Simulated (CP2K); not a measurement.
# PM6 run of AlNH3Cl (SMILES [NH2][AlH][Cl])

What is the energy difference between two shapes of AlNH3Cl at PM6? 

Program for the calculation: CP2K 2026.2.

1 further run of the same task is left out (set aside as unsound or not needed).

**1. The system as given**

AlNH3Cl: 6 atoms, total charge 0, spin state singlet. SMILES: `[NH2][AlH][Cl]`. The shape is that of a PBE0-D4/def2-TZVP optimisation.

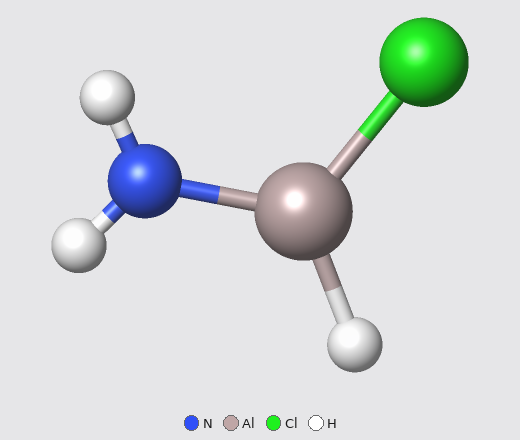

The structure, seen from a chosen angle (nitrogen blue, aluminium light grey, chlorine green, hydrogen white).

**2. The energy at PM6**

job.inp reads:

```
&GLOBAL
   PROJECT job
   RUN_TYPE ENERGY
   PRINT_LEVEL MEDIUM
&END GLOBAL

&FORCE_EVAL
   METHOD Quickstep
   &DFT
      &QS
         METHOD PM6
         EPS_DEFAULT 1.0E-10
         &SE
            &COULOMB
               CUTOFF [angstrom] 50
               RC_RANGE [angstrom] 0
            &END COULOMB
            &EXCHANGE
               CUTOFF [angstrom] 50
               RC_RANGE [angstrom] 0
            &END EXCHANGE
         &END SE
      &END QS
      &POISSON
         PERIODIC NONE
         POISSON_SOLVER ANALYTIC
      &END POISSON
      &SCF
         SCF_GUESS ATOMIC
         EPS_SCF 1.0E-06
         MAX_SCF 150
         ADDED_MOS 8
         &DIAGONALIZATION
            ALGORITHM STANDARD
         &END DIAGONALIZATION
         &MIXING
            METHOD DIRECT_P_MIXING
            ALPHA 0.4
         &END MIXING
      &END SCF
      &PRINT
         &MOMENTS
            PERIODIC F
            REFERENCE COM
            MAX_MOMENT 1
         &END MOMENTS
         &MO ON
            ENERGIES T
            OCCUPATION_NUMBERS T
            NDIGITS 6
            &EACH
               QS_SCF 0
            &END EACH
            ADD_LAST NUMERIC
         &END MO
         &HIRSHFELD OFF
         &END HIRSHFELD
      &END PRINT
   &END DFT
   &SUBSYS
      &CELL
         ABC 10.5 11.1 11.2
         PERIODIC NONE
      &END CELL
      &COORD
         N     -0.631100     0.250900    -0.718800
         Al     0.477600    -0.073800     0.603600
         Cl     1.413500    -1.951500     0.645600
         H     -1.134300     1.115000    -0.838800
         H     -0.852600    -0.395100    -1.458900
         H      0.769000     0.990400     1.721000
      &END COORD
      &TOPOLOGY
         &CENTER_COORDINATES
         &END CENTER_COORDINATES
      &END TOPOLOGY
   &END SUBSYS
&END FORCE_EVAL
```

On the command line:

```sh
$ OMP_NUM_THREADS=1 cp2k.psmp -i job.inp > job.out 2>&1
```

The program printed:

```text
CP2K| version string:                                       CP2K version 2026.2
[...]
 GLOBAL| Method name                                                        CP2K
[...]
 GLOBAL| Run type                                                         ENERGY
[...]
                             - Atoms:                                          6
[...]
                             - Spherical basis functions:                     25
[...]
 Number of electrons:                                                         18
[...]
     1 P_Mix/Diag. 0.40E+00    0.0     0.70349634       -15.6775528279 -1.57E+01
[...]
    14 DIIS/Diag.  0.26E-06    0.0     0.00000056       -19.3706230453 -3.34E-11
  *** SCF run converged in    14 steps ***
  Core-core repulsion energy [eV]:                            641.93241685595729
  Core Hamiltonian energy [eV]:                              -859.29057219980064
  Two-electron integral energy [eV]:                         -619.48660776637132
  Electronic energy [eV]:                                   -1169.03387608298635
  Total energy [eV]:                                         -527.10145922702895
  Atomic reference energy [eV]:                               526.04606968621317
  Heat of formation [kcal/mol]:                               -24.33786291555353
[...]
 SE_DIPOLE| Moment [Debye]          1.76052141      -2.42130757       0.82208659
 SE_DIPOLE| Derivative [a.u.]       0.00000000       0.00000000       0.00000000
 ENERGY| Total FORCE_EVAL ( QS ) energy [hartree]            -19.370623045326283
[...]
```

Wall time 0.49 s (1 thread of Arm Neoverse N1, shared host); peak memory 0.13 GiB.

**3. The distorted shape**

job.inp reads:

```
&GLOBAL
    PROJECT job
    RUN_TYPE ENERGY
    PRINT_LEVEL MEDIUM
&END
&FORCE_EVAL
    METHOD QS
    &DFT
        &QS
            METHOD PM6
            EPS_DEFAULT 1.0E-10
            &SE
                &COULOMB
                    CUTOFF [angstrom] 50
                    RC_RANGE [angstrom] 0
                &END
                &EXCHANGE
                    CUTOFF [angstrom] 50
                    RC_RANGE [angstrom] 0
                &END
            &END
        &END
        &POISSON
            PERIODIC NONE
            POISSON_SOLVER ANALYTIC
        &END
        &SCF
            SCF_GUESS ATOMIC
            EPS_SCF 1.0E-06
            MAX_SCF 150
            ADDED_MOS 8
            &DIAGONALIZATION
                ALGORITHM STANDARD
            &END
            &MIXING
                METHOD DIRECT_P_MIXING
                ALPHA 0.4
            &END
        &END
        &PRINT
            &MOMENTS
                PERIODIC F
                REFERENCE COM
                MAX_MOMENT 1
            &END
            &MO ON
                ENERGIES T
                OCCUPATION_NUMBERS T
                NDIGITS 6
                &EACH
                    QS_SCF 0
                &END
                ADD_LAST NUMERIC
            &END
            &HIRSHFELD OFF
            &END
        &END
    &END
    &SUBSYS
        &CELL
            ABC 10.5 11.1 11.2
            PERIODIC NONE
        &END
        &COORD
            N     -0.651723     0.228661    -0.755757
            Al     0.479840    -0.126801     0.606342
            Cl     1.381654    -1.972329     0.622615
            H     -1.137403     1.136381    -0.802602
            H     -0.873502    -0.412793    -1.478896
            H      0.761214     1.006357     1.743086
        &END
        &TOPOLOGY
            &CENTER_COORDINATES
            &END
        &END
    &END
&END
```

On the command line:

```sh
$ OMP_NUM_THREADS=1 cp2k.psmp -i job.inp > job.out 2>&1
```

The program printed:

```text
CP2K| version string:                                       CP2K version 2026.2
[...]
 GLOBAL| Method name                                                        CP2K
[...]
 GLOBAL| Run type                                                         ENERGY
[...]
                             - Atoms:                                          6
[...]
                             - Spherical basis functions:                     25
[...]
 Number of electrons:                                                         18
[...]
     1 P_Mix/Diag. 0.40E+00    0.0     0.69951243       -15.7217377445 -1.57E+01
[...]
    14 DIIS/Diag.  0.42E-06    0.0     0.00000082       -19.3654273556 -3.95E-11
  *** SCF run converged in    14 steps ***
  Core-core repulsion energy [eV]:                            639.20964008026010
  Core Hamiltonian energy [eV]:                              -857.92528768718796
  Two-electron integral energy [eV]:                         -616.48885942723916
  Electronic energy [eV]:                                   -1166.16971740080771
  Total energy [eV]:                                         -526.96007732054750
  Atomic reference energy [eV]:                               526.04606968621317
  Heat of formation [kcal/mol]:                               -21.07751844025564
[...]
 SE_DIPOLE| Moment [Debye]          1.40004232      -2.02329755       0.44379831
 SE_DIPOLE| Derivative [a.u.]       0.00000000       0.00000000       0.00000000
 ENERGY| Total FORCE_EVAL ( QS ) energy [hartree]            -19.365427355638953
[...]
```

Wall time 0.49 s (1 thread of Arm Neoverse N1, shared host); peak memory 0.13 GiB.

**4. What came out**

At PM6:

| quantity | value |
| --- | --- |
| first shape: total energy | -19.37062 Eh |
| first shape: dipole moment | 3.10 D |
| first shape: HOMO energy | -9.98 eV |
| first shape: LUMO energy | 1.47 eV |
| first shape: HOMO–LUMO gap | 11.45 eV |
| first shape: heat of formation | -24.3 kcal/mol |
| distorted shape: total energy | -19.36543 Eh |
| distorted shape: dipole moment | 2.50 D |
| distorted shape: HOMO energy | -9.69 eV |
| distorted shape: LUMO energy | 1.40 eV |
| distorted shape: HOMO–LUMO gap | 11.09 eV |
| distorted shape: heat of formation | -21.1 kcal/mol |
| energy change with the atoms displaced | 0.141 eV |

In words: With the atoms displaced the energy rises by 0.14 eV (3.3 kcal/mol). The first shape isn't relaxed at this level, so the change isn't measured from a minimum.
